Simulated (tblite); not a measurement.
## Run report: C4H5CuF (charge +1), geometry relaxation

The run: geometry relaxation of C4H5CuF, charge +1. Method and program: GFN2-xTB geometry optimisation, gas phase (tblite 0.8.0).

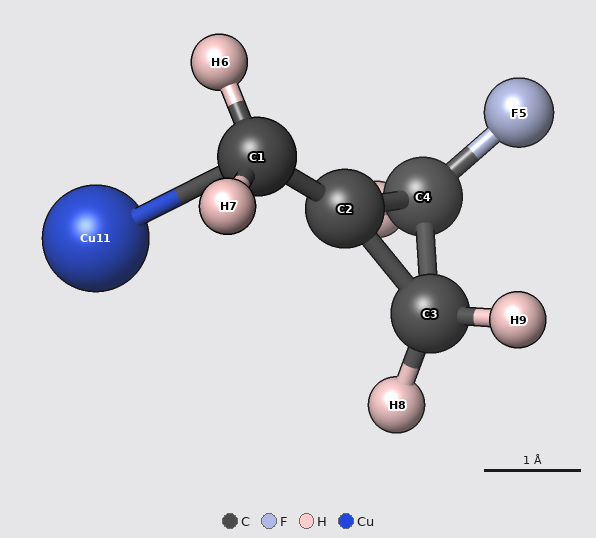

*The structure as given in the input (ball-and-stick view, seen at a tilt; atoms are numbered from 1 in the order of the input). Sticks mark near contacts.*

Bond lengths as drawn: C–C 1.35 to 1.51 Å, C–Cu 2.15 Å, C–F 1.33 Å and C–H 1.08 to 1.13 Å.

The input
```
{"job": {"kind": "relax", "xc": "GFN2-xTB", "basis": "xTB"}, "charge": 1, "multiplicity": 1}
C      1.714100     0.203800     0.157100
C      0.369500     0.156600     0.240000
C     -0.876300    -0.431700    -0.198500
C     -0.854300     0.691900     0.814200
F     -1.280200     1.914000     0.497100
H      2.262000     0.936500     0.732200
H      2.249400    -0.451100    -0.517900
H     -1.198400    -1.417300     0.115000
H     -1.215300    -0.138000    -1.206300
H     -1.131800     0.430600     1.874800
Cu     2.035700    -1.221200     1.729500
```

The first line tells a small driver script what to run in tblite; the rest is the geometry in Å.

Machine: 1 CPU thread, shared host.

Run as:
```bash
OMP_NUM_THREADS=1 python <driver script> task.json out
```

The program's output
```
step      E/eV     max force
  0    -522.66530    1.763
  1    -522.73990    1.446
  2    -522.78527    0.787
  3    -522.83312    0.546
  4    -522.85316    0.300
  5    -522.86182    0.271
  6    -522.87540    0.264
  7    -522.88255    0.286
  8    -522.89593    0.312
  9    -522.91006    0.360
 10    -522.92388    0.304
 11    -522.93209    0.333
 12    -522.93775    0.340
 13    -522.94537    0.312
 14    -522.95563    0.350
 15    -522.96541    0.273
 16    -522.97289    0.190
 17    -522.97679    0.175
 18    -522.97942    0.137
 19    -522.98141    0.116
 20    -522.98325    0.129
 21    -522.98539    0.170
 22    -522.98823    0.193
 23    -522.99080    0.141
 24    -522.99208    0.102
 25    -522.99257    0.065
 26    -522.99288    0.053
 27    -522.99338    0.075
 28    -522.99380    0.068
 29    -522.99408    0.040
 30    -522.99429    0.047
 31    -522.99458    0.061
 32    -522.99494    0.058
 33    -522.99527    0.056
 34    -522.99547    0.036
 35    -522.99560    0.037
 36    -522.99573    0.037
 37    -522.99585    0.031
 38    -522.99592    0.021
 39    -522.99594    0.012
 40    -522.99596    0.010
 41    -522.99596    0.008
```

Trajectory as extended XYZ (Å, eV, eV/Å), 10 of the 42 frames kept, from step=0 to step=41
```
11
Properties=species:S:1:pos:R:3:forces:R:3 step=0 energy=-522.66530
C     1.7141    0.2038    0.1571   -0.2150  -0.7840   0.9120
C     0.3695    0.1566    0.2400    1.2570  -0.4740   0.3170
C    -0.8763   -0.4317   -0.1985   -0.8000   0.3000  -0.8950
C    -0.8543    0.6919    0.8142   -0.7700  -0.5980   1.4690
F    -1.2802    1.9140    0.4971   -0.1100   0.3740  -0.1690
H     2.2620    0.9365    0.7322    0.1140   0.5640  -0.3300
H     2.2494   -0.4511   -0.5179    0.0550   0.2220  -0.5330
H    -1.1984   -1.4173    0.1150    0.0840   0.1510  -0.1760
H    -1.2153   -0.1380   -1.2063    0.1700  -0.3210   0.4430
H    -1.1318    0.4306    1.8748    0.3160   0.4520  -0.9420
Cu    2.0357   -1.2212    1.7295   -0.1010   0.1130  -0.0970
11
Properties=species:S:1:pos:R:3:forces:R:3 step=5 energy=-522.86182
C     1.7370    0.1310    0.2395   -0.0330   0.1240  -0.1410
C     0.3833    0.1048    0.2897    0.0170  -0.0350   0.0900
C    -0.8949   -0.4130   -0.2060    0.1590  -0.1010  -0.0760
C    -0.8756    0.6735    0.8311    0.1230  -0.0610   0.2340
F    -1.2697    1.9131    0.4952    0.1500   0.0870  -0.0770
H     2.2644    0.9815    0.6850   -0.1060  -0.0660  -0.1770
H     2.2463   -0.4089   -0.5660   -0.1000   0.1930   0.0210
H    -1.1965   -1.4027    0.0888   -0.1670  -0.1330  -0.0440
H    -1.2124   -0.1506   -1.2087    0.1260   0.0260   0.0020
H    -1.1315    0.4590    1.8629   -0.1400   0.0480   0.0440
Cu    2.0240   -1.2134    1.7256   -0.0290  -0.0820   0.1240
11
Properties=species:S:1:pos:R:3:forces:R:3 step=9 energy=-522.91006
C     1.7336    0.1339    0.2360   -0.0320   0.0820  -0.0830
C     0.3857    0.0600    0.3462    0.1520  -0.1120   0.0220
C    -0.8718   -0.4375   -0.1967   -0.2890   0.0220   0.2130
C    -0.8595    0.6541    0.8652   -0.1950  -0.0080  -0.2250
F    -1.1924    1.9096    0.4796    0.2000  -0.1470   0.0520
H     2.2425    1.0081    0.6178    0.0670   0.1950   0.1990
H     2.2193   -0.3380   -0.6077    0.0270  -0.1790  -0.1760
H    -1.2457   -1.4215    0.0544    0.0030   0.0870   0.0330
H    -1.1565   -0.1457   -1.2050    0.1970   0.0270   0.0820
H    -1.1860    0.4844    1.8845   -0.0730  -0.0690  -0.0240
Cu    2.0053   -1.2334    1.7628   -0.0590   0.1020  -0.0910
11
Properties=species:S:1:pos:R:3:forces:R:3 step=14 energy=-522.95563
C     1.7289    0.1679    0.1982    0.0180  -0.0480   0.0360
C     0.3982   -0.0149    0.4152   -0.2390   0.0720   0.0200
C    -0.8832   -0.4584   -0.1631    0.3170  -0.0360  -0.1440
C    -0.8626    0.6275    0.8783    0.1930  -0.0940   0.2410
F    -1.0725    1.8943    0.4726    0.0190   0.0810   0.0200
H     2.2239    1.0551    0.6055   -0.1010  -0.1840  -0.1190
H     2.1927   -0.3142   -0.6662   -0.0370   0.1240   0.1630
H    -1.3051   -1.4269    0.0533   -0.0720   0.0630   0.0720
H    -1.0503   -0.1337   -1.1854   -0.0020  -0.0970  -0.0150
H    -1.2566    0.4792    1.8808    0.0090  -0.0210  -0.1190
Cu    1.9611   -1.2017    1.7480   -0.1040   0.1400  -0.1560
11
Properties=species:S:1:pos:R:3:forces:R:3 step=18 energy=-522.97942
C     1.7198    0.1711    0.1930   -0.0220   0.0290  -0.0140
C     0.4032   -0.0587    0.4659    0.1120   0.0140  -0.0480
C    -0.8569   -0.4759   -0.1582   -0.0800   0.0320   0.0320
C    -0.8419    0.6119    0.8977   -0.0410   0.0340  -0.0850
F    -0.9964    1.8883    0.4818    0.0360  -0.0400   0.1130
H     2.1988    1.0624    0.5842    0.0330   0.0700   0.0010
H     2.1716   -0.2846   -0.6817    0.0220  -0.0020  -0.0390
H    -1.3463   -1.4114    0.0683    0.0220   0.0570   0.0030
H    -0.9886   -0.1460   -1.1834    0.0110  -0.1350  -0.0190
H    -1.2987    0.4661    1.8679   -0.0010  -0.0130   0.0160
Cu    1.9099   -1.1492    1.7017   -0.0910  -0.0490   0.0400
11
Properties=species:S:1:pos:R:3:forces:R:3 step=23 energy=-522.99080
C     1.7215    0.1895    0.1794    0.0440  -0.0100  -0.0010
C     0.4140   -0.0714    0.4748   -0.1380   0.0170   0.0260
C    -0.8527   -0.4758   -0.1563    0.0800  -0.0510  -0.0610
C    -0.8332    0.6090    0.8982    0.0460  -0.0040   0.0860
F    -0.9517    1.8962    0.5266   -0.0230   0.0990  -0.0390
H     2.1965    1.0862    0.5698   -0.0120  -0.0240  -0.0330
H     2.1710   -0.2663   -0.6980    0.0240   0.0430   0.0080
H    -1.3623   -1.3930    0.0864    0.0000  -0.0650   0.0700
H    -0.9588   -0.2055   -1.1995   -0.0190   0.0540  -0.0210
H    -1.3120    0.4512    1.8594    0.0540  -0.0380  -0.0420
Cu    1.8422   -1.1459    1.6963   -0.0530  -0.0210   0.0090
11
Properties=species:S:1:pos:R:3:forces:R:3 step=27 energy=-522.99338
C     1.7234    0.1875    0.1813   -0.0100   0.0040  -0.0050
C     0.4113   -0.0633    0.4683    0.0710  -0.0150  -0.0170
C    -0.8503   -0.4771   -0.1609   -0.0370   0.0180   0.0210
C    -0.8313    0.6139    0.8960   -0.0120   0.0080  -0.0420
F    -0.9618    1.9044    0.5295   -0.0030  -0.0390  -0.0110
H     2.1985    1.0835    0.5686    0.0050   0.0160   0.0070
H     2.1782   -0.2642   -0.6943    0.0110   0.0020  -0.0130
H    -1.3547   -1.3957    0.0979    0.0250   0.0090   0.0070
H    -0.9685   -0.2068   -1.2042   -0.0010   0.0120   0.0300
H    -1.3005    0.4436    1.8571   -0.0030  -0.0050   0.0190
Cu    1.8302   -1.1516    1.6979   -0.0460  -0.0110   0.0030
11
Properties=species:S:1:pos:R:3:forces:R:3 step=32 energy=-522.99494
C     1.7284    0.1921    0.1762    0.0080   0.0020   0.0010
C     0.4178   -0.0640    0.4632   -0.0460   0.0310   0.0170
C    -0.8503   -0.4763   -0.1581    0.0450  -0.0290  -0.0110
C    -0.8274    0.6135    0.8941    0.0150  -0.0170   0.0490
F    -0.9636    1.9016    0.5276   -0.0030  -0.0020  -0.0120
H     2.2001    1.0890    0.5670    0.0060  -0.0120   0.0010
H     2.1878   -0.2575   -0.6986    0.0070   0.0030   0.0080
H    -1.3453   -1.3960    0.1105   -0.0120  -0.0220  -0.0220
H    -0.9723   -0.2070   -1.1999   -0.0210   0.0030  -0.0070
H    -1.2934    0.4374    1.8571    0.0180   0.0320  -0.0020
Cu    1.7925   -1.1587    1.6981   -0.0180   0.0110  -0.0210
11
Properties=species:S:1:pos:R:3:forces:R:3 step=36 energy=-522.99573
C     1.7314    0.1927    0.1762   -0.0080   0.0060   0.0040
C     0.4196   -0.0597    0.4611    0.0180  -0.0110  -0.0070
C    -0.8469   -0.4786   -0.1571   -0.0290   0.0030   0.0120
C    -0.8255    0.6117    0.8969   -0.0210   0.0080  -0.0300
F    -0.9726    1.8960    0.5183    0.0080   0.0080   0.0070
H     2.2036    1.0876    0.5696    0.0170   0.0010   0.0040
H     2.1934   -0.2573   -0.6970   -0.0030   0.0040   0.0060
H    -1.3388   -1.4015    0.1069    0.0050  -0.0160  -0.0120
H    -0.9833   -0.1999   -1.1955    0.0110  -0.0100   0.0090
H    -1.2861    0.4442    1.8628    0.0070   0.0040   0.0170
Cu    1.7796   -1.1609    1.6948   -0.0070   0.0030  -0.0110
11
Properties=species:S:1:pos:R:3:forces:R:3 step=41 energy=-522.99596
C     1.7318    0.1946    0.1760   -0.0020  -0.0010   0.0000
C     0.4198   -0.0587    0.4595   -0.0050   0.0050   0.0030
C    -0.8485   -0.4793   -0.1559    0.0020   0.0000  -0.0010
C    -0.8265    0.6121    0.8959    0.0010   0.0010   0.0040
F    -0.9736    1.8965    0.5180    0.0000  -0.0010  -0.0020
H     2.2073    1.0875    0.5708   -0.0030  -0.0020   0.0010
H     2.1953   -0.2561   -0.6958   -0.0020   0.0010  -0.0010
H    -1.3359   -1.4056    0.1057    0.0020  -0.0010   0.0010
H    -0.9848   -0.2018   -1.1943    0.0030  -0.0010  -0.0020
H    -1.2815    0.4462    1.8654    0.0020   0.0020  -0.0010
Cu    1.7712   -1.1613    1.6917    0.0000  -0.0030  -0.0020
```

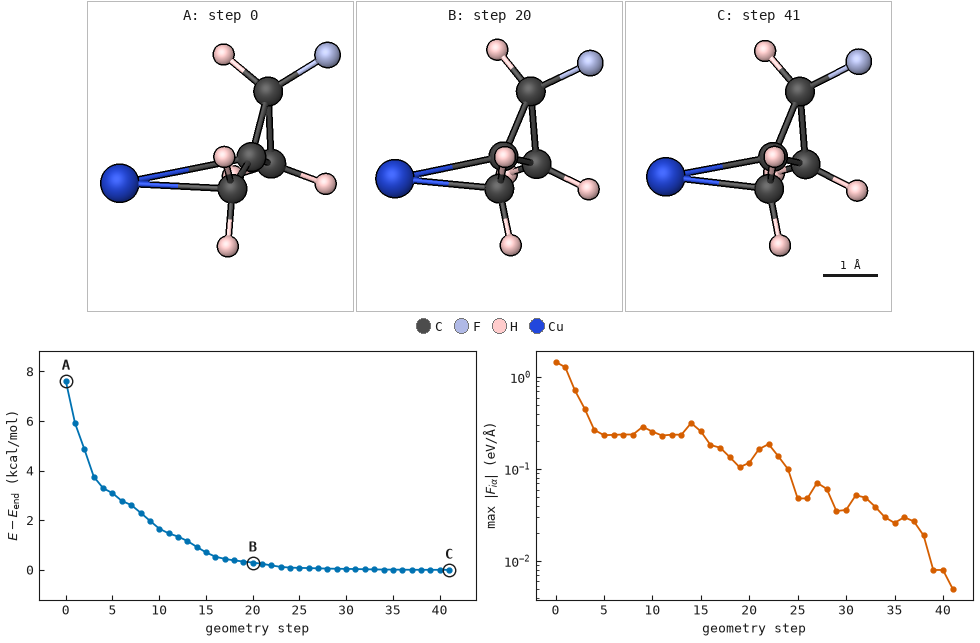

*Frames of the relaxation (ball-and-stick view, seen at a tilt) above the curves, on which the letters mark them (steps are counted from 0).*

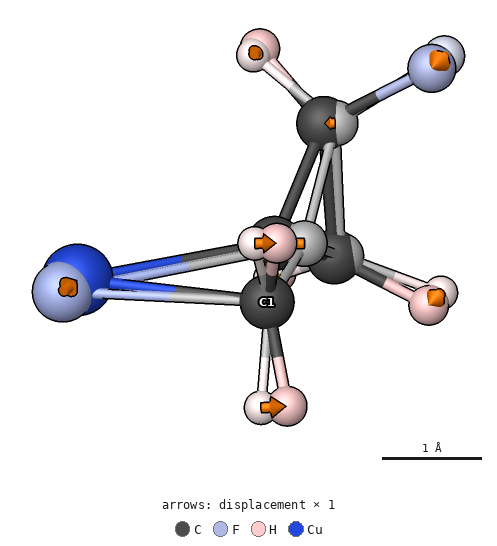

*Start (faint) and end (solid) with the displacements as orange arrows, at true length (ball-and-stick view, seen at a tilt). The two geometries are laid on each other by the best rigid fit.*

Over 41 geometry steps the energy falls by 7.63 kcal/mol. Largest force component: 1.5 eV/Å at the start, 0.005 eV/Å at the end. The largest moves after the best rigid fit, 0.31 Å, are those of C2 and F5. By element the largest moves are C 0.31 Å, F 0.31 Å, Cu 0.27 Å, H 0.27 Å. Among the contacts that change: C2–Cu11 2.625 → 2.135 Å, C1–Cu11 2.146 → 2.034 Å, C4–H10 1.127 → 1.084 Å, C2–C4 1.454 → 1.481 Å. Among the angles that change: C2–C1–Cu11 94.7° → 75.0°, H7–C1–Cu11 88.9° → 108.3°, H6–C1–Cu11 89.1° → 105.6°. (Atoms are counted from 1 in the order of the input.)

Results in brief

- outcome: converged
- total energy: −522.9960 eV
- peak memory: 0.63 GiB

Timing: the GFN2-xTB geometry optimisation behind this (11 atoms in its input) took 0.33 s of wall time on one thread of Arm Neoverse N1. The machine was shared with other jobs, which can slow a run.
